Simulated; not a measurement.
**Simulated STM of Cr monolayer on Mg(0001), started antiferromagnetic**

Aim: Tersoff-Hamann images and vacuum spectra of Cr monolayer on Mg(0001), started antiferromagnetic.

Method: plane-wave DFT, PBE, built-in PAW, in the first sound run; inputs show where later runs differ.

**1. The structure**

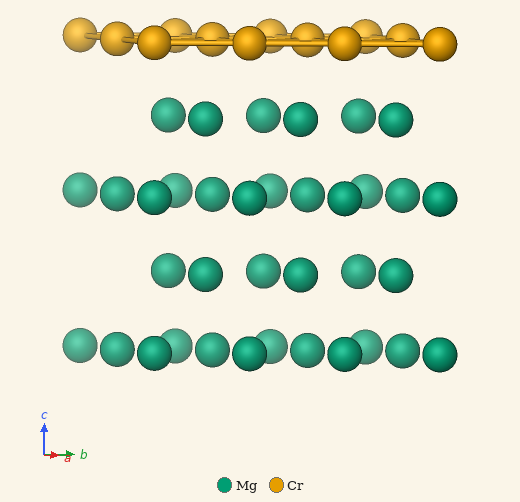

The starting structure, seen from the side, with the c axis up (magnesium teal, chromium orange). 1×3×1 cells are drawn. Some periodic images of atoms are drawn too.

The cell holds 10 atoms: 8 Mg and 2 Cr. Its edges and angles: a = 6.420 Å, b = 3.210 Å, c = 27.404 Å, α = 90.0°, β = 90.0°, γ = 60.0°. Vacuum lies along c.

**2. Relaxing the slab**

The structure is relaxed first, because levels and dipoles at a surface follow the positions of the outer atoms.

input.yaml reads:

```yaml
crystal:
  lattice:
    - [6.42, 0.0, 0.0]
    - [1.605, 2.7799415461, 0.0]
    - [0.0, 0.0, 27.4038968511]
  atoms:
    - { symbol: Mg, position: [0.0, 0.0, 0.3101748648] }
    - { symbol: Mg, position: [0.5, 0.0, 0.3101748648] }
    - { symbol: Mg, position: [0.33333333, 0.66666667, 0.4052898046] }
    - { symbol: Mg, position: [0.83333333, 0.66666667, 0.4052898046] }
    - { symbol: Mg, position: [0.0, 0.0, 0.5004047444] }
    - { symbol: Mg, position: [0.5, 0.0, 0.5004047444] }
    - { symbol: Mg, position: [0.33333333, 0.66666667, 0.5955196843] }
    - { symbol: Mg, position: [0.83333333, 0.66666667, 0.5955196843] }
    - { symbol: Cr, position: [0.0, 0.0, 0.6898251352], spin: 3.0 }
    - { symbol: Cr, position: [0.5, 0.0, 0.6898251352], spin: -3.0 }
magnetization:
  spin_polarized: true
kpoints:
  mp_grid: { grid: [5, 10, 1] }
hamiltonian:
  xc: pbe
scf:
  occupations: { method: fermi_dirac, width: 0.1 }
  convergence: { dr2_threshold: 1.0e-08 }
efield:
  axis: 3
  dipole_correction: true
  ramp_position: 0.97
  ramp_width: 0.06
relax:
  f_tol: 0.015
  max_steps: 90
  constraints: [{ sites: [0, 1, 2, 3] }]
output:
  write_potential: true
  write_density: true
  volumetric_format: npy
```

On the command line:

```
> dft run input.yaml --threads 4 --pin off --max-ram 6144MiB --backend cpu --events-out ev --progress --plain --runs-dir out
```

Numbers of over 12 decimals in the logs are rounded to 6 here.

The log of the run:

```text
Engine: dft, x86_64-unknown-linux-gnu
Pseudopotentials: kind: paw
Pseudopotential: Mg, paw, valence charge 10, recommended cutoff 420 eV (normal), Mg.paw
Pseudopotential: Cr, paw, valence charge 14, recommended cutoff 420 eV (normal), Cr.paw
Functional definition: PBE
  parameter kappa = 0.804
  parameter beta = 0.066725
  exchange = pbe_x(kappa = kappa, mu = beta*pi^2/3)
  correlation = pbe_c(beta = beta)
Crystal: 10 atoms, lattice volume = 489.084 Å³
Basis set: ecut = 420 eV, 9587 PW (Γ), exchange–correlation on 90×48×384 points (8 copies of the dense FFT grid, shifted against one another)
Bands: 69, of which v1, the nominal top of the filled ones, is band 54 counted from 1 (53 counted from 0)
Symmetry: 2 space group operations
k-points: 18 of 50 (time reversal used)
Non-local potential: Mg, projectors of the file, l = 0: 3, l = 1: 2, l = 2: 1
Non-local potential: Cr, projectors of the file, l = 0: 3, l = 1: 2, l = 2: 3, l = 3: 1
PAW form: soft (Blöchl's): semilocal exchange-correlation on the pseudo side does not see the compensation charge
PAW one-centre angular grid: Mg, 110 points (default); XC on 64 Gauss nodes
PAW one-centre angular grid: Cr, 590 points (default); XC on 64 Gauss nodes
Initial density: superposition of atomic densities (neutral atoms: chi_scale 0, normalization atom)
Starting moments: Σ|m| = 6 μB on 2 of 10 sites
Initial wavefunctions: pseudopotential atomic-orbital guess
Functional: x = pbe(κ = 0.804, μ = 0.219515), c = pbe(β = 0.066725)
SCF iter   1: F=—  HF=-22140.609336 eV  |F-HF|=—  |Δ(HF+E_count)|=         —  Δρ=1.76e-2 (↑1.76e-2 ↓1.76e-2)  dr2=9.93e0  dr2_m=4.10e-1  M=-0.000 μB ∫|m|=7.179 μB  β_m=0.30  ethr=3.10e-3  p=0.000 e·Å  D=1.52e-6 V/Å  ΔV_dip=-0.00 eV  dr2_dipole=2.08e0  V_vac-E_F(+/−)=4.83/4.83 eV  ⟨swp⟩=14.0  Hψ=13662  notcnv=0
Mixer restart at iter 1: flushing history
efield: sawtooth ramp at fractional position 0.9700 (set: `efield.ramp_position`, or a place that a band, a saddle search or an elastic batch's reference lends), width 0.0600; the density the first Hamiltonian is built on has a dipole p = 0.000 e·Å; the dipole correction subtracts the counter field D = 1.52e-6 V/Å, which shifts the + side's vacuum level by -0.00 eV against the − side's; the planar-averaged density in the ramp window peaks in size at 4.4e-6 e/Å³
preconditioner: auto → LDOS  [metal: Δε(μ)=0.025 eV  Ē_g=3.948 eV  σ=0.100 eV  W_gap=0.06  n_scr=62 (ndim 8)  ℏωp=8.9 eV  f_vac=0.472  D(μ)=8.08/eV (n_scr^D=36)]
spin=Collinear: LDOS preconditioning applied to the charge; magnetization (m = ρ↑ − ρ↓) channel mixes plain (no charge-response kernel on spin).
SCF iter   2: F=—  HF=-22140.321191 eV  |F-HF|=—  |Δ(HF+E_count)|=   2.88e-1  Δρ=1.43e-2 (↑1.43e-2 ↓1.43e-2)  dr2=3.13e0  dr2_m=7.20e-1  M=0.000 μB ∫|m|=7.649 μB  β_m=0.54  ethr=3.10e-3  p=-0.026 e·Å  D=-9.64e-3 V/Å  ΔV_dip=0.26 eV  dr2_dipole=6.41e-1  V_vac-E_F(+/−)=4.74/4.48 eV  ⟨swp⟩=2.1  Hψ=3688  notcnv=0  defer=6
density mixer auto → msr1: a metal under ldos (density of states about μ 1.64 of a free-electron gas's, 62 screened modes)
SCF iter   3: F=—  HF=-22141.055106 eV  |F-HF|=—  |Δ(HF+E_count)|=   7.34e-1  Δρ=9.34e-3 (↑9.34e-3 ↓9.34e-3)  dr2=1.20e-1  dr2_m=3.81e-1  M=0.000 μB ∫|m|=8.546 μB  β_m=0.75  ethr=2.89e-3  p=-0.052 e·Å  D=-1.92e-2 V/Å  ΔV_dip=0.53 eV  dr2_dipole=4.38e-2  V_vac-E_F(+/−)=4.40/3.87 eV  ⟨swp⟩=2.1  Hψ=3334  notcnv=0  defer=8
SCF iter   4: F=—  HF=-22141.527766 eV  |F-HF|=—  |Δ(HF+E_count)|=         —  Δρ=4.57e-3 (↑4.57e-3 ↓4.52e-3)  dr2=2.99e-1  dr2_m=3.49e-2  M=0.001 μB ∫|m|=9.263 μB  β_m=0.75  ethr=1.11e-4  p=-0.059 e·Å  D=-2.20e-2 V/Å  ΔV_dip=0.60 eV  dr2_dipole=3.47e-3  V_vac-E_F(+/−)=4.26/3.66 eV  ⟨swp⟩=2.4  Hψ=5058  notcnv=0  defer=8
SCF iter   5: F=—  HF=-22141.525774 eV  |F-HF|=—  |Δ(HF+E_count)|=   1.99e-3  Δρ=1.58e-3 (↑1.58e-3 ↓1.55e-3)  dr2=4.07e-3  dr2_m=9.92e-3  M=-0.000 μB ∫|m|=9.162 μB  β_m=0.71  ethr=1.11e-4  p=-0.047 e·Å  D=-1.75e-2 V/Å  ΔV_dip=0.48 eV  dr2_dipole=6.59e-5  V_vac-E_F(+/−)=4.18/3.70 eV  ⟨swp⟩=2.4  Hψ=4689  notcnv=0  defer=8
SCF iter   6: F=—  HF=-22141.525734 eV  |F-HF|=—  |Δ(HF+E_count)|=   4.08e-5  Δρ=3.77e-4 (↑3.77e-4 ↓3.77e-4)  dr2=4.58e-4  dr2_m=5.01e-4  M=0.000 μB ∫|m|=9.171 μB  β_m=0.64  ethr=3.77e-6  p=-0.046 e·Å  D=-1.70e-2 V/Å  ΔV_dip=0.47 eV  dr2_dipole=6.09e-6  V_vac-E_F(+/−)=4.19/3.72 eV  ⟨swp⟩=2.2  Hψ=4601  notcnv=0  defer=16
SCF iter   7: F=—  HF=-22141.525898 eV  |F-HF|=—  |Δ(HF+E_count)|=   1.64e-4  Δρ=2.24e-4 (↑2.24e-4 ↓2.23e-4)  dr2=2.92e-4  dr2_m=2.06e-4  M=-0.000 μB ∫|m|=9.187 μB  β_m=0.82  ethr=4.24e-7  p=-0.046 e·Å  D=-1.70e-2 V/Å  ΔV_dip=0.47 eV  dr2_dipole=1.27e-4  V_vac-E_F(+/−)=4.18/3.71 eV  ⟨swp⟩=2.2  Hψ=4212  notcnv=0  defer=17
SCF iter   8: F=—  HF=-22141.526191 eV  |F-HF|=—  |Δ(HF+E_count)|=   2.94e-4  Δρ=6.10e-5 (↑5.78e-5 ↓6.10e-5)  dr2=9.10e-5  dr2_m=1.40e-5  M=0.000 μB ∫|m|=9.198 μB  β_m=0.81  ethr=2.70e-7  p=-0.044 e·Å  D=-1.64e-2 V/Å  ΔV_dip=0.45 eV  dr2_dipole=4.37e-5  V_vac-E_F(+/−)=4.16/3.71 eV  ⟨swp⟩=2.0  Hψ=3055  notcnv=0  defer=18
SCF iter   9: F=—  HF=-22141.526220 eV  |F-HF|=—  |Δ(HF+E_count)|=   2.85e-5  Δρ=3.12e-5 (↑3.12e-5 ↓2.36e-5)  dr2=6.48e-6  dr2_m=3.14e-6  M=-0.000 μB ∫|m|=9.202 μB  β_m=0.85  ethr=8.43e-8  p=-0.044 e·Å  D=-1.63e-2 V/Å  ΔV_dip=0.45 eV  dr2_dipole=2.13e-6  V_vac-E_F(+/−)=4.16/3.71 eV  ⟨swp⟩=2.0  Hψ=2980  notcnv=0  defer=19
SCF iter  10: F=—  HF=-22141.526220 eV  |F-HF|=—  |Δ(HF+E_count)|=   4.44e-7  Δρ=7.28e-6 (↑4.22e-6 ↓7.28e-6)  dr2=2.86e-7  dr2_m=1.11e-7  M=0.000 μB ∫|m|=9.203 μB  β_m=0.81  ethr=6.00e-9  p=-0.044 e·Å  D=-1.62e-2 V/Å  ΔV_dip=0.45 eV  dr2_dipole=7.70e-8  V_vac-E_F(+/−)=4.16/3.71 eV  ⟨swp⟩=2.0  Hψ=2986  notcnv=0  defer=19
SCF iter  11: F=—  HF=-22141.526220 eV  |F-HF|=—  |Δ(HF+E_count)|=   7.27e-8  Δρ=2.41e-6 (↑2.41e-6 ↓1.76e-6)  dr2=1.13e-7  dr2_m=1.29e-8  M=-0.000 μB ∫|m|=9.203 μB  β_m=0.75  ethr=2.65e-10  p=-0.044 e·Å  D=-1.63e-2 V/Å  ΔV_dip=0.45 eV  dr2_dipole=7.08e-8  V_vac-E_F(+/−)=4.16/3.71 eV  ⟨swp⟩=2.0  Hψ=4185  notcnv=0  defer=19
SCF iter  12: F=—  HF=-22141.526220 eV  |F-HF|=—  |Δ(HF+E_count)|=   5.15e-9  Δρ=1.02e-6 (↑6.71e-7 ↓1.02e-6)  dr2=9.66e-9  dr2_m=1.89e-9  M=0.000 μB ∫|m|=9.203 μB  β_m=0.77  ethr=1.05e-10  p=-0.044 e·Å  D=-1.63e-2 V/Å  ΔV_dip=0.45 eV  dr2_dipole=3.51e-10  V_vac-E_F(+/−)=4.16/3.71 eV  ⟨swp⟩=2.0  Hψ=2985  notcnv=0  defer=19
[...]
spin=Collinear: LDOS preconditioning applied to the charge; magnetization (m = ρ↑ − ρ↓) channel mixes plain (no charge-response kernel on spin).
SCF iter   2: F=—  HF=-22141.667609 eV  |F-HF|=—  |Δ(HF+E_count)|=   2.03e-4  Δρ=2.62e-4 (↑2.62e-4 ↓2.62e-4)  dr2=7.36e-4  dr2_m=2.65e-4  M=-0.000 μB ∫|m|=9.096 μB  β_m=0.57  ethr=1.96e-6  p=-0.037 e·Å  D=-1.37e-2 V/Å  ΔV_dip=0.37 eV  dr2_dipole=3.14e-5  V_vac-E_F(+/−)=4.09/3.71 eV  ⟨swp⟩=1.1  Hψ=2882  notcnv=0  defer=32
density mixer auto → msr1: a metal under ldos (density of states about μ 1.14 of a free-electron gas's, 62 screened modes)
SCF iter   3: F=—  HF=-22141.667834 eV  |F-HF|=—  |Δ(HF+E_count)|=   2.25e-4  Δρ=6.03e-5 (↑6.03e-5 ↓6.03e-5)  dr2=9.29e-5  dr2_m=1.24e-5  M=0.000 μB ∫|m|=9.092 μB  β_m=0.68  ethr=6.82e-7  p=-0.037 e·Å  D=-1.38e-2 V/Å  ΔV_dip=0.38 eV  dr2_dipole=4.93e-6  V_vac-E_F(+/−)=4.09/3.71 eV  ⟨swp⟩=2.0  Hψ=3060  notcnv=0  defer=32
SCF iter   4: F=—  HF=-22141.667860 eV  |F-HF|=—  |Δ(HF+E_count)|=   2.61e-5  Δρ=2.30e-5 (↑2.30e-5 ↓2.30e-5)  dr2=3.63e-6  dr2_m=1.83e-6  M=-0.000 μB ∫|m|=9.090 μB  β_m=0.75  ethr=8.61e-8  p=-0.037 e·Å  D=-1.39e-2 V/Å  ΔV_dip=0.38 eV  dr2_dipole=1.20e-7  V_vac-E_F(+/−)=4.09/3.71 eV  ⟨swp⟩=2.0  Hψ=3110  notcnv=0  defer=32
SCF iter   5: F=—  HF=-22141.667861 eV  |F-HF|=—  |Δ(HF+E_count)|=   1.30e-6  Δρ=8.44e-6 (↑8.44e-6 ↓8.41e-6)  dr2=1.20e-6  dr2_m=9.53e-8  M=0.000 μB ∫|m|=9.090 μB  β_m=0.69  ethr=3.36e-9  p=-0.037 e·Å  D=-1.39e-2 V/Å  ΔV_dip=0.38 eV  dr2_dipole=1.34e-7  V_vac-E_F(+/−)=4.09/3.71 eV  ⟨swp⟩=2.4  Hψ=4256  notcnv=0  defer=32
SCF iter   6: F=—  HF=-22141.667861 eV  |F-HF|=—  |Δ(HF+E_count)|=   2.65e-7  Δρ=2.05e-6 (↑2.04e-6 ↓2.05e-6)  dr2=3.85e-8  dr2_m=1.19e-8  M=0.000 μB ∫|m|=9.090 μB  β_m=0.75  ethr=1.11e-9  p=-0.037 e·Å  D=-1.39e-2 V/Å  ΔV_dip=0.38 eV  dr2_dipole=9.54e-12  V_vac-E_F(+/−)=4.09/3.71 eV  ⟨swp⟩=2.0  Hψ=4210  notcnv=0  defer=32
SCF iter   7: F=—  HF=-22141.667862 eV  |F-HF|=—  |Δ(HF+E_count)|=   9.57e-8  Δρ=1.48e-6 (↑1.34e-6 ↓1.48e-6)  dr2=5.18e-8  dr2_m=5.16e-9  M=-0.000 μB ∫|m|=9.090 μB  β_m=0.82  ethr=3.57e-11  p=-0.037 e·Å  D=-1.39e-2 V/Å  ΔV_dip=0.38 eV  dr2_dipole=2.10e-8  V_vac-E_F(+/−)=4.09/3.71 eV  ⟨swp⟩=2.9  Hψ=4343  notcnv=0  defer=32
SCF iter   8: F=—  HF=-22141.667862 eV  |F-HF|=—  |Δ(HF+E_count)|=   1.74e-8  Δρ=5.42e-7 (↑5.42e-7 ↓4.98e-7)  dr2=1.32e-8  dr2_m=6.72e-10  M=0.000 μB ∫|m|=9.090 μB  β_m=0.88  ethr=3.57e-11  p=-0.037 e·Å  D=-1.39e-2 V/Å  ΔV_dip=0.38 eV  dr2_dipole=7.55e-9  V_vac-E_F(+/−)=4.09/3.71 eV  ⟨swp⟩=2.0  Hψ=3008  notcnv=0  defer=32
SCF iter   9: F=-22141.667862 eV  HF=-22141.667862 eV  |F-HF|=1.10e-9  |Δ(HF+E_count)|=   3.92e-9  Δρ=9.86e-8 (↑9.86e-8 ↓6.49e-8)  dr2=8.71e-10  dr2_m=1.43e-11  M=-0.000 μB ∫|m|=9.090 μB  ethr=9.26e-12  p=-0.037 e·Å  D=-1.39e-2 V/Å  ΔV_dip=0.38 eV  dr2_dipole=4.31e-10  V_vac-E_F(+/−)=4.09/3.71 eV  ⟨swp⟩=7.8  Hψ=11144  notcnv=0
SCF 4 converged in 9 iterations: F = -22141.667862 eV  dr2 = 8.71e-10
  greatest PAW one-centre occupation: 1.000 electrons in one spin orbital (limit 2), on the Mg atom at site 7 (counted from 0), in its partial waves of l = 0
relax step   4: F+E_penalty+E_count = -22141.66786160 eV  Δ(F+E_penalty+E_count) = -8.850e-4 eV  max|allowed force component| = 7.199e-4 eV/Å  Δτ_max = 0.0135 Å  (9 SCF iters, accepted)
NSCF: frozen V_eff on 18 k-points
the band table was solved once a step of the walk had ended and its energy, with any forces and stress, was formed, with the checks that follow a solve (11234 applications of the Hamiltonian). They found nothing against the state; the energy, forces and stress were not computed again (output.eigenvalues in the input reference)
WARN: The output density's exchange-correlation potential varies sharply where the density is thin. Do not read a vacuum level from v_tot or v_xc, or from such a field of the output density. On a cell that repeats whose density bears no net charge and no dipole along the vacuum's axis use v_es (v_loc + v_h of the components); under efield.dipole_correction with no amplitude use v_es + v_field, which holds any externa [...]
SCF converged after 9 iterations
Magnetization: -0.0000 μB (54.0000 up, 54.0000 down)
Absolute magnetization: 9.0906 μB (∫|ρ↑−ρ↓|, with the PAW one-centre terms)
Spin contamination: 4.4413 ħ² per cell (⟨S²⟩ above its minimum at these occupations)
Per-site moments (μB) at R_I (Å): [(0.0013149, 1.319268), (-0.00131491, 1.319268), (0.00319575, 1.319268), (-0.00319577, 1.319268), (0.00229308, 1.322895), (-0.00229312, 1.322896), (0.00358429, 1.209488), (-0.00358437, 1.209486), (3.953385, 1.209488), (-3.953386, 1.209486)]
Free energy (F): -22141.667862 eV
Harris-Foulkes:  -22141.667862 eV  (|F-HF|=1.10e-9)
Internal energy: -22141.488509 eV  (E = F + TS)
E sigma→0 (E₀):  -22141.578186 eV
Entropy (-TS):   -0.179352 eV (-17.935 meV/atom)
Fermi energy:    0.918689 eV
Dipole field:    D = -0.013890 V/Å  (p = -0.037543 e·Å, saw-weighted, corrected)
Work function:   Φ+ = 4.0939 eV   Φ− = 3.7133 eV
Levels:          The Fermi level and band energies are counted from a zero that moves with the ramp; work functions are not
--- Per-component energies (eV) ---
  E_band       = -4019.467005
  E_kinetic    = 1274.463625
  E_local      = -92411.445103  (includes V_loc(G=0)·N_el)
  E_nonlocal   = 938.439991
  E_hartree    = 43769.240327
  E_xc         = -496.996930
  E_vxc        = -636.326573  (∫ρ·V_xc dr)
  E_paw        = -4742.546483  (= ΣΔE_a)
  E_vpaw       = -723.602969  (= ΣTr[D̂ρ^β])
  E_aug_tail   = 0.000691  (compensation charges beyond the density's cutoff)
  E_efield     = 0.000261  (sawtooth field / dipole correction)
  E_vefield    = 0.525622  (∫n·V_field dr)
  E_ewald      = 29527.355112
  E_smearing   = -0.179352  (= −TS)
  E_closure    = -0.000000  (closes the sum)
  Σ components = -22141.667862   (vs F -22141.667862, Δ=0.00e0)
--- Forces (eV/Å), atoms counted from 1 ---
  atom   1  Mg    -0.00005826     0.00003364    -0.04456200
  atom   2  Mg    -0.00005822     0.00003361    -0.04456202
  atom   3  Mg    -0.00019158     0.00011061     0.04428754
  atom   4  Mg    -0.00019130     0.00011045     0.04428767
  atom   5  Mg     0.00014176    -0.00008184    -0.00060976
  atom   6  Mg     0.00014127    -0.00008156    -0.00060860
  atom   7  Mg     0.00047256    -0.00027283     0.00071994
  atom   8  Mg     0.00046989    -0.00027129     0.00071589
  atom   9  Cr    -0.00036263     0.00020936     0.00015943
  atom  10  Cr    -0.00036318     0.00020968     0.00016480
  max |Σ_I F_I| component: 7.10e-6 eV/Å
--- Band table (eV; the first three rows and the last of 36) ---
  k-point 0 ↑: bands = [... 50 lower, -0.1304, -0.0433, 0.1313, 0.1496, 0.4023, 0.7759, 1.0457, 1.8836, ... 11 higher]
  k-point 1 ↑: bands = [... 50 lower, -0.0320, -0.0026, 0.1449, 0.2379, 0.6242, 0.9200, 1.3877, 1.8182, ... 11 higher]
  k-point 2 ↑: bands = [... 50 lower, -0.2684, -0.1725, 0.2179, 0.8559, 1.1142, 1.5242, 2.1628, 2.2942, ... 11 higher]
  k-point 17 ↓: bands = [... 50 lower, -0.3870, -0.0386, 0.0442, 0.3127, 0.3300, 1.2891, 1.7014, 2.5100, ... 11 higher]
--- Relaxed structure (4 steps of the walk, 4 accepted, 0 SCFs on fresh bases) ---
  F+E_penalty+E_count = -22141.66786160 eV   max|allowed force component| = 7.199e-4 eV/Å
  atoms:
    - { symbol: Mg, position: [0.0, 0.0, 0.3101748648] }
    - { symbol: Mg, position: [0.5, 0.0, 0.3101748648] }
    - { symbol: Mg, position: [0.33333333, 0.666667, 0.4052898046] }
    - { symbol: Mg, position: [0.83333333, 0.666667, 0.4052898046] }
    - { symbol: Mg, position: [-0.00024797, 0.00024797, 0.502005] }
    - { symbol: Mg, position: [0.499752, 0.000247917, 0.502005] }
    - { symbol: Mg, position: [0.332677, 0.667323, 0.597572] }
    - { symbol: Mg, position: [0.832677, 0.667323, 0.597572] }
    - { symbol: Cr, position: [0.00484399, -0.00484399, 0.681381] }
    - { symbol: Cr, position: [0.504844, -0.00484422, 0.681381] }
```

Run time: 89 s. Hardware: 4 threads of Intel Xeon Platinum 8488C (Sapphire Rapids), shared host; peak memory 1.7 GiB.

Relaxation path:

| step | energy less that of the first step (eV) | largest force component (eV/Å) |
| --- | --- | --- |
| 1 | 0.0000 | 0.4240 |
| 2 | -0.1341 | 0.1198 |
| 3 | -0.1408 | 0.0452 |
| 4 | -0.1416 | 0.0007 |

The run keeps the 2 symmetry operations that it works with, so distortions that break them were not tested.

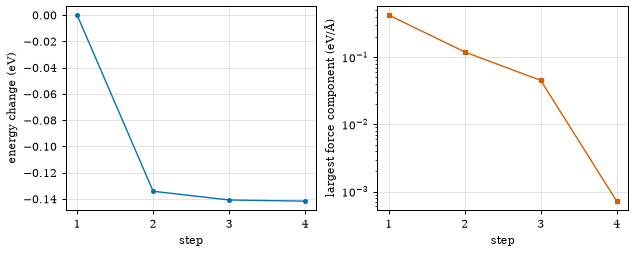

Energy and largest force along the relaxation.

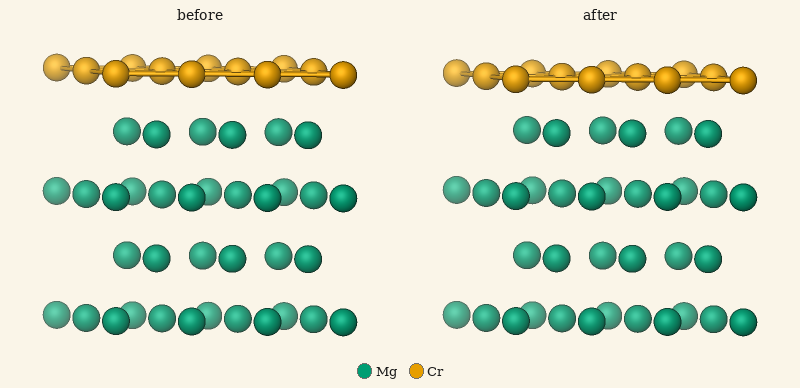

Before and after, at one scale.

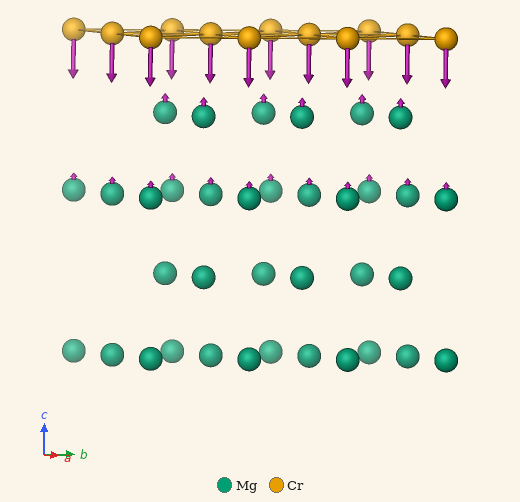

Displacements in the relaxation, exaggerated; the longest in the cell stands for 0.23 Å. 1×3×1 cells are drawn. Some periodic images of atoms are drawn too.

The atoms that moved most (Å):

| atom | dx | dy | dz | length |
| --- | --- | --- | --- | --- |
| Cr10 | 0.023 | -0.013 | -0.231 | 0.233 |
| Cr9 | 0.023 | -0.013 | -0.231 | 0.233 |
| Mg8 | -0.003 | 0.002 | 0.056 | 0.056 |
| Mg7 | -0.003 | 0.002 | 0.056 | 0.056 |
| Mg5 | -0.001 | 0.001 | 0.044 | 0.044 |
| Mg6 | -0.001 | 0.001 | 0.044 | 0.044 |

The relaxed structure:

```cif
data_structure
_symmetry_space_group_name_H-M 'P 1'
_symmetry_Int_Tables_number 1
_cell_length_a 6.4200
_cell_length_b 3.2100
_cell_length_c 27.4039
_cell_angle_alpha 90.000
_cell_angle_beta 90.000
_cell_angle_gamma 60.000
_cell_volume 489.08
loop_
_atom_site_label
_atom_site_type_symbol
_atom_site_fract_x
_atom_site_fract_y
_atom_site_fract_z
_atom_site_occupancy
Mg1 Mg 0.00000 0.00000 0.31017 1
Mg2 Mg 0.50000 0.00000 0.31017 1
Mg3 Mg 0.33333 0.66667 0.40529 1
Mg4 Mg 0.83333 0.66667 0.40529 1
Mg5 Mg 0.99975 0.00025 0.50200 1
Mg6 Mg 0.49975 0.00025 0.50200 1
Mg7 Mg 0.33268 0.66732 0.59757 1
Mg8 Mg 0.83268 0.66732 0.59757 1
Cr9 Cr 0.00484 0.99516 0.68138 1
Cr10 Cr 0.50484 0.99516 0.68138 1
```

This step gave:

| Quantity | Value |
| --- | --- |
| energy at zero smearing | -22141.5782 eV |
| work function, upper face | 4.094 eV |
| work function, lower face | 3.713 eV |
| dipole along the normal | -0.03754 e·Å |
| step between the vacuum levels | 0.3806 eV |

(Part 1 of 3 ends here.)

[Logs are printed without paths, hosts, clocks, repeated set-up lines and the standing remarks that a program may print on its own settings, such as how far it seeks lower states.]

[Hosts, paths, dates, database ids (printed as entryN), source tags and the programs' standing remarks are cut or masked in the printed files.]
